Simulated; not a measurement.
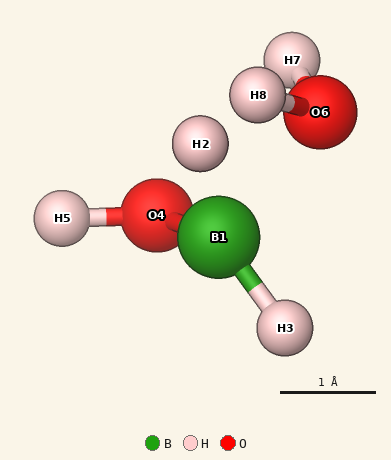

Fig. 1: The starting structure (ball-and-stick view, seen at a tilt; atoms are numbered from 1 in the order of the input). Bond lengths as drawn: B–H 1.19 Å, B–O 1.41 Å and H–O 1.01 to 1.26 Å.

## Geometry relaxation of BH$_{5}$O$_{2}$

System: BH$_{5}$O$_{2}$.
Method: RKS r2SCAN-D4/def2-SVP.

The input holds or restrains some coordinates. It belongs to a series of runs on one base structure; here: pulled along the bonds that form and break, towards end A. Figures and captions count atoms from 1; the log counts them from 0 in places.

What the program printed
```
The last accepted step is kept in [file] (removed where the run ends without a failure and the disk answers)
Engine: dft, aarch64-unknown-linux-gnu
Functional definition: r2SCAN
  parameter k0 = 0.174
  parameter k1 = 0.065
  parameter a1 = 4.9479
  exchange = r2scan_x(k0 = k0, k1 = k1, a1 = a1)
  correlation = r2scan_c
730 factors; their error is unknown
mean field evaluation 1: about -4836.9604 eV, gradient 6.1e1 eV
mean field evaluation 2: about -4809.6634 eV, gradient 1.3e2 eV
mean field evaluation 4: about -4843.4911 eV, gradient 9.6e0 eV
mean field evaluation 8: about -4843.6801 eV, gradient 1.4e-1 eV
mean field evaluation 16: about -4843.6587 eV, gradient 2.6e-5 eV
mean field -4843.65868356 eV, -178.0011734710 hartree, gradient 2.5e-5 eV, S^2 0.000000; 0 other end points of the search recorded, 0 dependent functions left out
the calculation of the forces begins
reference -4843.65869173 eV, -178.0011737714 hartree; 13, 13 occupied and 54, 54 virtual orbitals, 730 factors
relax step   1: F+E_penalty+E_count = -4843.67856998 eV  Δ(F+E_penalty+E_count) = +0.000e0 eV  max|allowed force component| = 4.397e0 eV/Å  E_restraint = 29.84966311 eV  max|allowed force component, restraints' pulls added| = 3.647e1 eV/Å  Δτ_max = 0.0000 Å  (26 SCF iters, accepted)
  distance B 0 - O 5 = 1.7100 Å
  distance H 7 - H 1 = 0.8613 Å
  distance B 0 - H 1 = 1.5400 Å
  distance H 7 - O 5 = 1.2552 Å
these checks for a lower state are left out or cut short: starts, cluster_reference, orbital_swaps, neighbouring_geometries, increment
730 factors; their error is unknown
mean field -4844.58428926 eV, -178.0351888532 hartree, gradient 7.0e-6 eV, S^2 0.000000; 0 other end points of the search recorded, 0 dependent functions left out
[... from here on the field's lines of each further geometry are left out, up to the last ...]
relax step   2: F+E_penalty+E_count = -4844.60491338 eV  Δ(F+E_penalty+E_count) = -9.263e-1 eV  max|allowed force component| = 2.980e0 eV/Å  E_restraint = 14.21440907 eV  max|allowed force component, restraints' pulls added| = 2.427e1 eV/Å  Δτ_max = 0.1949 Å  (35 SCF iters, accepted)
relax step   3: F+E_penalty+E_count = -4845.27662758 eV  Δ(F+E_penalty+E_count) = -6.717e-1 eV  max|allowed force component| = 2.855e0 eV/Å  E_restraint = 3.96676494 eV  max|allowed force component, restraints' pulls added| = 1.106e1 eV/Å  Δτ_max = 0.1948 Å  (33 SCF iters, accepted)
relax step   4: F+E_penalty+E_count = -4845.63587130 eV  Δ(F+E_penalty+E_count) = -3.592e-1 eV  max|allowed force component| = 2.442e0 eV/Å  E_restraint = 0.22871097 eV  max|allowed force component, restraints' pulls added| = 4.077e0 eV/Å  Δτ_max = 0.1945 Å  (33 SCF iters, accepted)
relax step   5: F+E_penalty+E_count = -4845.99784294 eV  Δ(F+E_penalty+E_count) = -3.620e-1 eV  max|allowed force component| = 1.177e0 eV/Å  E_restraint = 0.06874633 eV  max|allowed force component, restraints' pulls added| = 1.731e0 eV/Å  Δτ_max = 0.1999 Å  (33 SCF iters, accepted)
relax step   6: F+E_penalty+E_count = -4846.07172885 eV  Δ(F+E_penalty+E_count) = -7.389e-2 eV  max|allowed force component| = 8.067e-1 eV/Å  E_restraint = 0.01356835 eV  max|allowed force component, restraints' pulls added| = 3.721e-1 eV/Å  Δτ_max = 0.1996 Å  (32 SCF iters, accepted)
relax step   7: F+E_penalty+E_count = -4846.09203128 eV  Δ(F+E_penalty+E_count) = -2.030e-2 eV  max|allowed force component| = 9.026e-1 eV/Å  E_restraint = 0.01141863 eV  max|allowed force component, restraints' pulls added| = 4.738e-1 eV/Å  Δτ_max = 0.1732 Å  (33 SCF iters, accepted)
relax step   8: F+E_penalty+E_count = -4846.06910105 eV  Δ(F+E_penalty+E_count) = +2.293e-2 eV  max|allowed force component| = 1.378e0 eV/Å  E_restraint = 0.00978630 eV  max|allowed force component, restraints' pulls added| = 1.378e0 eV/Å  Δτ_max = 0.1840 Å  (33 SCF iters, rejected (line search))
relax step   9: F+E_penalty+E_count = -4846.13288807 eV  Δ(F+E_penalty+E_count) = -4.086e-2 eV  max|allowed force component| = 8.329e-1 eV/Å  E_restraint = 0.01247486 eV  max|allowed force component, restraints' pulls added| = 2.290e-1 eV/Å  Δτ_max = 0.0920 Å  (26 SCF iters, accepted)
relax step  10: F+E_penalty+E_count = -4846.14168902 eV  Δ(F+E_penalty+E_count) = -8.801e-3 eV  max|allowed force component| = 7.523e-1 eV/Å  E_restraint = 0.01244723 eV  max|allowed force component, restraints' pulls added| = 1.204e-1 eV/Å  Δτ_max = 0.1000 Å  (26 SCF iters, accepted)
relax step  11: F+E_penalty+E_count = -4846.13339221 eV  Δ(F+E_penalty+E_count) = +8.297e-3 eV  max|allowed force component| = 8.916e-1 eV/Å  E_restraint = 0.01137247 eV  max|allowed force component, restraints' pulls added| = 8.916e-1 eV/Å  Δτ_max = 0.1463 Å  (27 SCF iters, rejected (line search))
the calculation of the forces begins
reference -4846.12530703 eV, -178.0918202115 hartree; 13, 13 occupied and 54, 54 virtual orbitals, 730 factors
relax step  12: F+E_penalty+E_count = -4846.14391478 eV  Δ(F+E_penalty+E_count) = -2.226e-3 eV  max|allowed force component| = 7.515e-1 eV/Å  E_restraint = 0.01217118 eV  max|allowed force component, restraints' pulls added| = 1.190e-1 eV/Å  Δτ_max = 0.0465 Å  (27 SCF iters, accepted)
```

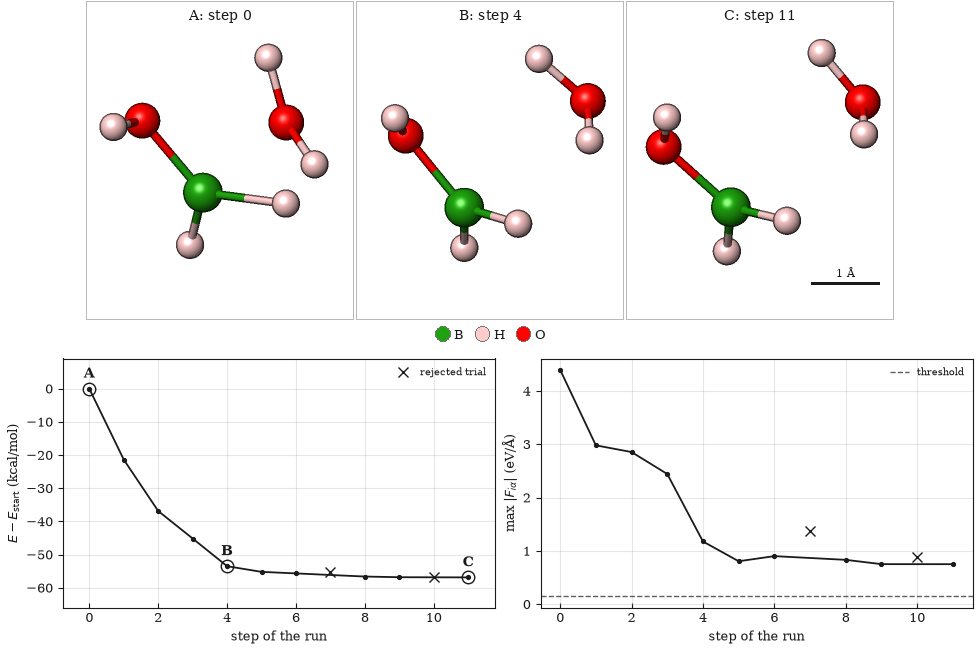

Fig. 2: Frames of the restrained relaxation (ball-and-stick view, seen at a tilt) above the curves, on which the letters mark them (the first geometry is step 0 here and step 1 in the log).

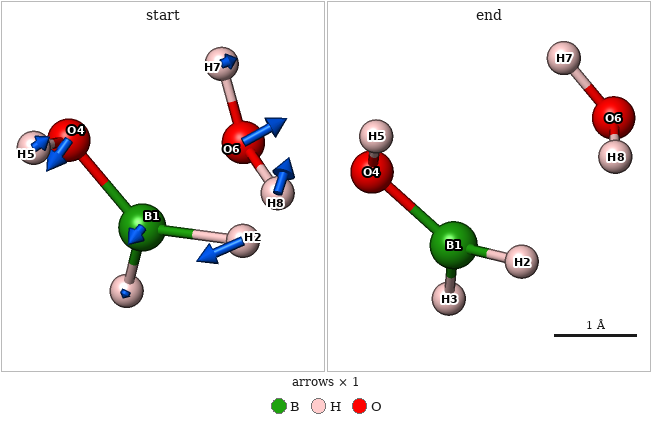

Fig. 3: Before (left) and after (right) the restrained relaxation, at one scale (ball-and-stick view, seen at a tilt). The blue arrows give the displacements, at true length. H2 moves most after the best rigid fit: 0.63 Å. Largest moves by element: H 0.63 Å, O 0.62 Å, B 0.30 Å. Among the contacts that change: B1–H2 1.540 → 1.202 Å, O6–H8 1.255 → 0.985 Å, B1–O4 1.410 → 1.358 Å, O4–H5 1.010 → 0.964 Å. New bonds form: B1–H2 (1.54 → 1.20 Å). Among the angles that change: H7–O6–H8 115.1° → 103.0°, B1–O4–H5 109.5° → 113.8°, H3–B1–O4 120.0° → 117.2°. The energy falls by 56.9 kcal/mol in 11 geometry steps. The largest force component goes from 4.4 to 0.75 eV/Å. The line search rejected the trial steps at points 7, 10 (counted from 0) and went back. (Atoms are counted from 1 in the order of the input.)

```
  distance B 0 - O 5 = 2.6055 Å
  distance H 7 - H 1 = 1.8639 Å
  distance B 0 - H 1 = 1.2023 Å
  distance H 7 - O 5 = 0.9850 Å
730 factors; their error is unknown
mean field -4846.12529873 eV, -178.0918199065 hartree, gradient 1.2e-5 eV, S^2 0.000000; 1 other end points of the search recorded, 0 dependent functions left out
the calculation of the forces begins
reference -4846.12530703 eV, -178.0918202115 hartree; 13, 13 occupied and 54, 54 virtual orbitals, 730 factors
Total energy: -4846.14392308 eV, -178.0925043390 hartree
Atom 0 at     0.067208    -0.296355    -0.040330 Å, force    -0.045236     0.059825    -0.384875 eV/Å
Atom 1 at     0.011416    -0.474725     1.147405 Å, force    -0.000764    -0.191589     0.354447 eV/Å
Atom 2 at     1.105972    -0.092853    -0.610121 Å, force     0.016397     0.021764    -0.001937 eV/Å
Atom 3 at    -1.041386    -0.456779    -0.807547 Å, force     0.063905     0.050140     0.001903 eV/Å
Atom 4 at    -1.829265    -0.701100    -0.307793 Å, force    -0.007491    -0.015097     0.029474 eV/Å
Atom 5 at    -0.269552     2.116956     0.882367 Å, force     0.038215    -0.686808     0.404147 eV/Å
Atom 6 at    -1.112855     2.105894     0.411443 Å, force    -0.074477     0.010217    -0.016948 eV/Å
Atom 7 at    -0.332839     1.328562     1.469477 Å, force     0.009451     0.751549    -0.386212 eV/Å
Dipole moment:    -0.590358    -0.232715     0.237845 e Å
```

Trajectory as extended XYZ (Å, eV, eV/Å), 12 frames, from step=1 to step=12
```
8
Properties=species:S:1:pos:R:3:forces:R:3 step=1 energy=-4843.67857
B     0.0000    0.0000    0.0000   -1.9278   4.3966   0.5460
H     0.0000    0.0000    1.5400    0.5801  -4.2725  -0.2378
H     1.0305    0.0000   -0.5950    0.6876  -0.9921   0.3683
O    -1.2211    0.0000   -0.7050   -0.7612  -3.8384   1.3121
H    -1.7308   -0.8467   -0.4965    0.7356   1.4658  -0.8645
O    -0.2139    1.6086    0.5392   -0.3024   1.7450   0.1644
H    -1.1525    1.9139    0.3252    1.6331  -0.8478   0.3393
H    -0.1135    0.8538    1.5370   -0.6450   2.3434  -1.6277
8
Properties=species:S:1:pos:R:3:forces:R:3 step=2 energy=-4844.60491
B     0.0032   -0.0936    0.0249   -1.0167   2.9803   1.1748
H     0.0238   -0.1786    1.4657    0.0545  -1.6181  -1.7851
H     1.0349   -0.0128   -0.5886    0.2810  -0.6156   0.2814
O    -1.2167   -0.0272   -0.6895    0.1485  -2.4382   0.9462
H    -1.7325   -0.8447   -0.5034    0.1186   0.7570  -0.3582
O    -0.2217    1.7464    0.6066    0.6810  -0.8731   1.9637
H    -1.1533    1.9162    0.3260    0.6750  -0.5566   0.6418
H    -0.1390    1.0239    1.5032   -0.9418   2.3643  -2.8646
8
Properties=species:S:1:pos:R:3:forces:R:3 step=3 energy=-4845.27663
B     0.0162   -0.2376    0.0478   -0.6903   2.8545   0.2474
H     0.0387   -0.3201    1.3601   -0.1169  -1.2458  -1.5858
H     1.0353   -0.0169   -0.5856   -0.0335  -0.6642   0.3207
O    -1.2034   -0.0502   -0.6770    1.1609  -1.8653   0.8131
H    -1.7382   -0.8387   -0.5051   -0.5247   0.2345  -0.0228
O    -0.2246    1.8707    0.6919    0.0257  -0.5173   1.0690
H    -1.1497    1.9094    0.3382    0.9617  -0.4783   0.7680
H    -0.1755    1.2131    1.4746   -0.7830   1.6817  -1.6096
8
Properties=species:S:1:pos:R:3:forces:R:3 step=4 energy=-4845.63587
B     0.0347   -0.3261    0.0296   -0.9064   2.4424  -0.9060
H     0.0364   -0.4322    1.2236   -0.1079  -1.1070   0.3461
H     1.0215   -0.0539   -0.5729    0.5766  -0.3631  -0.1302
O    -1.1574   -0.1120   -0.6858    0.8491  -1.6752   0.3557
H    -1.7603   -0.8413   -0.4758   -0.4756   0.4395   0.1708
O    -0.2416    2.0373    0.7908   -0.8828   0.0388  -0.5374
H    -1.1247    1.8965    0.3519    1.2021   0.0350   0.6746
H    -0.2099    1.3612    1.4835   -0.2551   0.1896   0.0263
8
Properties=species:S:1:pos:R:3:forces:R:3 step=5 energy=-4845.99784
B     0.0624   -0.2954    0.0130   -0.7276   0.9937  -0.5893
H     0.0278   -0.5413    1.1904   -0.0456  -0.5435   0.2366
H     1.0776   -0.0018   -0.5337    0.3008  -0.1185  -0.1821
O    -1.0964   -0.2105   -0.7295    0.1023  -1.1773   0.4299
H    -1.8312   -0.7223   -0.3317    0.3782   0.6197  -0.1335
O    -0.2962    2.0927    0.8326   -0.4657  -0.6223   0.0113
H    -1.1184    1.9267    0.3209    0.6299   0.1170   0.3814
H    -0.2268    1.2814    1.3829   -0.1724   0.7313  -0.1542
8
Properties=species:S:1:pos:R:3:forces:R:3 step=6 energy=-4846.07173
B     0.0656   -0.2863   -0.0138    0.3660   0.1722  -0.0723
H     0.0775   -0.5737    1.1548   -0.0469  -0.1238   0.3308
H     1.0728    0.0738   -0.5657   -0.0320  -0.2330  -0.1509
O    -1.0683   -0.3868   -0.7361   -0.3451   0.2552  -0.2107
H    -1.8689   -0.5601   -0.2216    0.1640  -0.2442  -0.0276
O    -0.3705    2.1041    0.9380    0.0468  -0.7494   0.2636
H    -0.9637    1.9271    0.1952   -0.0717   0.1162  -0.0153
H    -0.3459    1.2315    1.3941   -0.0810   0.8067  -0.1176
8
Properties=species:S:1:pos:R:3:forces:R:3 step=7 energy=-4846.09203
B     0.0788   -0.2845   -0.0404   -0.2140   0.4792  -0.1086
H     0.0428   -0.4920    1.1442    0.1385  -0.4535   0.2760
H     1.0925   -0.0726   -0.6358    0.1700   0.0469  -0.0849
O    -1.0873   -0.2879   -0.7404    0.0936  -0.4738  -0.1278
H    -1.7960   -0.7157   -0.2429   -0.1501   0.2623   0.0177
O    -0.3108    2.1006    0.9308   -0.0395  -0.7959   0.4335
H    -0.9945    1.9970    0.2543   -0.0508   0.0322   0.0042
H    -0.4268    1.2848    1.4751    0.0524   0.9026  -0.4101
8
Properties=species:S:1:pos:R:3:forces:R:3 step=8 energy=-4846.06910 accepted=F
B     0.0967   -0.2950   -0.0457   -0.2303   0.0072  -0.3443
H     0.0510   -0.5210    1.1356    0.0631  -0.1410   0.3297
H     1.1261   -0.0902   -0.6230    0.0818   0.0405  -0.0788
O    -1.0408   -0.4060   -0.7874   -1.2828  -0.3896   1.2491
H    -1.8227   -0.6518   -0.2015    1.3784   0.4107  -1.1933
O    -0.2820    2.0985    0.9211   -1.1769  -0.8832  -0.3393
H    -1.0814    2.1389    0.3329    0.9686   0.0255   0.6549
H    -0.4481    1.2562    1.4130    0.1981   0.9299  -0.2782
8
Properties=species:S:1:pos:R:3:forces:R:3 step=9 energy=-4846.13289
B     0.0842   -0.2971   -0.0345   -0.2468   0.3396  -0.3738
H     0.0479   -0.4958    1.1506    0.0740  -0.3277   0.3084
H     1.0999   -0.0720   -0.6317    0.0856  -0.0224  -0.0045
O    -1.0619   -0.3670   -0.7663    0.1571  -0.1726   0.0235
H    -1.8203   -0.6766   -0.2563   -0.0420   0.0723   0.0224
O    -0.2942    2.0981    0.9129   -0.0777  -0.7384   0.3853
H    -1.0470    2.0517    0.3064   -0.0049   0.0163   0.0154
H    -0.4098    1.2884    1.4638    0.0547   0.8329  -0.3766
8
Properties=species:S:1:pos:R:3:forces:R:3 step=10 energy=-4846.14169
B     0.0770   -0.3044   -0.0473   -0.1169   0.2413  -0.3183
H     0.0269   -0.4564    1.1440    0.0233  -0.3072   0.3323
H     1.1097   -0.1092   -0.6286    0.0497  -0.0040  -0.0137
O    -1.0449   -0.4340   -0.8021    0.0440  -0.0635   0.0174
H    -1.8271   -0.6856   -0.2953    0.0194   0.0278   0.0071
O    -0.2740    2.1031    0.8898   -0.1154  -0.6620   0.3761
H    -1.1008    2.0814    0.3853    0.0491   0.0152   0.0495
H    -0.3681    1.3346    1.4991    0.0469   0.7523  -0.4504
8
Properties=species:S:1:pos:R:3:forces:R:3 step=11 energy=-4846.13339 accepted=F
B     0.0657   -0.3042   -0.0398   -0.0497  -0.0143  -0.4583
H    -0.0015   -0.4730    1.1492   -0.0429  -0.1417   0.3618
H     1.1170   -0.1267   -0.5972    0.0009   0.0617   0.0069
O    -1.0281   -0.4807   -0.8257    0.0401   0.0437   0.0782
H    -1.8289   -0.7114   -0.3377    0.0543   0.0070   0.0048
O    -0.2599    2.1245    0.8495   -0.8626  -0.7189   0.0979
H    -1.1779    2.1529    0.4871    0.8916  -0.0493   0.3742
H    -0.2879    1.3482    1.4595   -0.0318   0.8117  -0.4655
8
Properties=species:S:1:pos:R:3:forces:R:3 step=12 energy=-4846.14391
B     0.0672   -0.2964   -0.0403   -0.0452   0.0598  -0.3849
H     0.0114   -0.4747    1.1474   -0.0008  -0.1916   0.3544
H     1.1060   -0.0929   -0.6101    0.0164   0.0218  -0.0019
O    -1.0414   -0.4568   -0.8075    0.0639   0.0501   0.0019
H    -1.8293   -0.7011   -0.3078   -0.0075  -0.0151   0.0295
O    -0.2696    2.1170    0.8824    0.0382  -0.6868   0.4041
H    -1.1129    2.1059    0.4114   -0.0745   0.0102  -0.0169
H    -0.3328    1.3286    1.4695    0.0095   0.7515  -0.3862
```

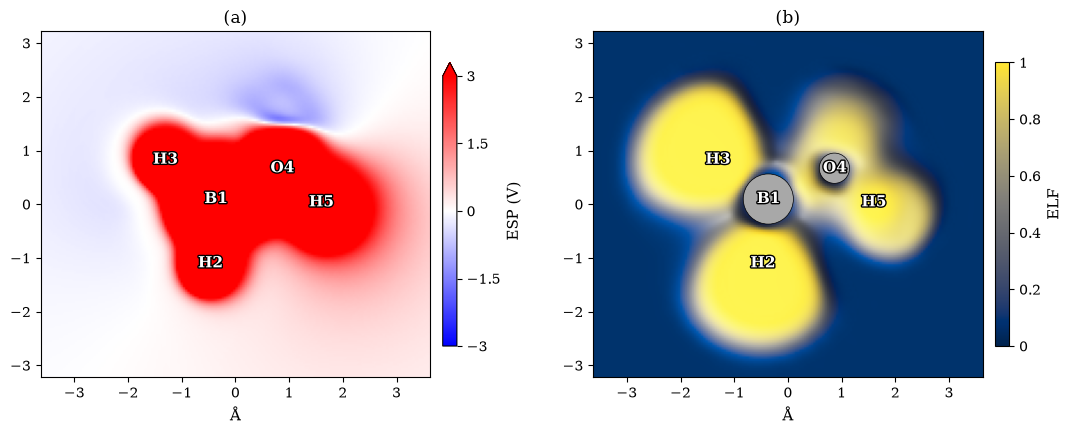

Fig. 4: (a) molecular electrostatic potential; (b) electron localisation function on the plane of atoms B1, O4 and H5. Grey discs, where drawn, cover atomic cores. Atoms in the plane: B, H and O. O–H (0.96 Å): the ELF climbs to about 1 towards the hydrogen, as it does in any bond to H (a covalent bond by its length).

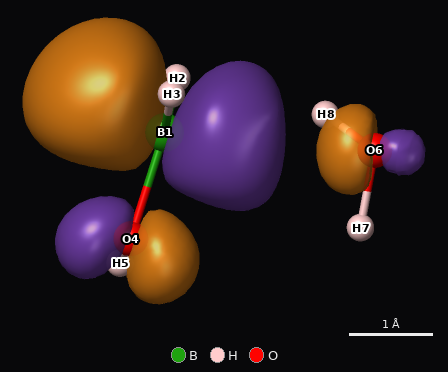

Fig. 5: The LUMO at ±0.15 Å⁻³ᐟ² (orange and purple are the two phases), seen at a tilt. By Hirshfeld shares it lies mainly on B1 (55 %), O4 (15 %) and O6 (10 %). Its energy is −0.56 eV.

The run was set up as follows.

Input file
```yaml
crystal:
  periodic: [false, false, false]
  atoms:
    - { symbol: B, position_ang: [0.0, 0.0, 0.0] }
    - { symbol: H, position_ang: [0.0, 0.0, 1.54] }
    - { symbol: H, position_ang: [1.0305, 0.0, -0.595] }
    - { symbol: O, position_ang: [-1.2211, 0.0, -0.705] }
    - { symbol: H, position_ang: [-1.7308, -0.8467, -0.4965] }
    - { symbol: O, position_ang: [-0.2139, 1.6086, 0.5392] }
    - { symbol: H, position_ang: [-1.1525, 1.9139, 0.3252] }
    - { symbol: H, position_ang: [-0.1135, 0.8538, 1.537] }
basis:
  gaussian: { orbitals: def2-SVP }
hamiltonian:
  xc: r2scan
  dispersion: d4
relax:
  f_tol: 0.15
  max_steps: 25
  restrain:
    - { distance: [0, 5], at: 2.61, k: 30.0 }
    - { distance: [7, 1], at: 1.86, k: 30.0 }
    - { distance: [0, 1], at: 1.19, k: 30.0 }
    - { distance: [7, 5], at: 1.01, k: 30.0 }
output:
  orbitals: {}
```

Launched with:
```bash
dft run input.yaml --threads 1 --pin off --max-ram 2048MiB --backend cpu --events-out ev --progress --plain --runs-dir out
```

Results in brief

```json
{"quantity": "outcome", "value": "converged under the restraints of the input"}
{"quantity": "total energy", "value": "−4846.1439 eV"}
{"quantity": "mean-field energy", "value": "−4846.1253 eV"}
{"quantity": "largest force (length of the vector) at the end, held atoms and coordinates included", "value": "0.845 eV/Å"}
{"quantity": "hardware", "value": "1 thread of Arm Neoverse V1, 24 GiB of memory available, shared host"}
{"quantity": "wall time", "value": "31 s"}
{"quantity": "peak memory", "value": "0.12 GiB"}
```
